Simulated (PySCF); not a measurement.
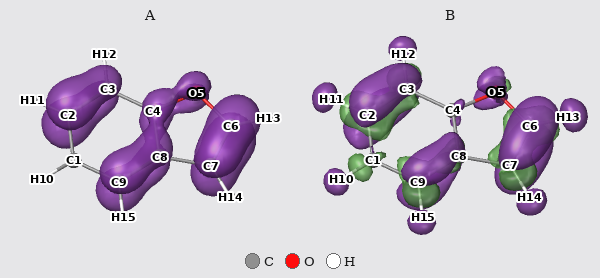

C$_{8}$H$_{6}$O, SMILES `c1ccc2occc2c1`. The Fukui function f⁻ from two separate SCF calculations and the density of the HOMO, at ±0.02 e/Å³ (purple positive, green negative).

Method: TPSSh/6-31+G*; geometry: GFN2-xTB; program: PySCF. No frequency check shows the geometry to be a minimum.

### Which panel is which, and how good is the frozen-orbital picture?

B is f⁻ (it has negative regions), A the HOMO density. The HOMO lies on C6 (20 %), C2 and C7 (16 % each) and C9 (12 %); f⁻ (Hirshfeld-condensed) is largest on C6 (0.14), C2 (0.11) and C7 (0.11); the vertical ionisation energy is 8.12 eV (the stability of the cation's solution wasn't checked). Relaxation shifts 24 % of the electron between atoms. The orbital energy is −5.86 eV.

Cost: the PySCF run behind this (15 atoms in its input) needed 5.1 min of wall time on one thread of Intel Xeon Platinum 8259CL (Skylake/Cascade Lake). The host was shared with other jobs.
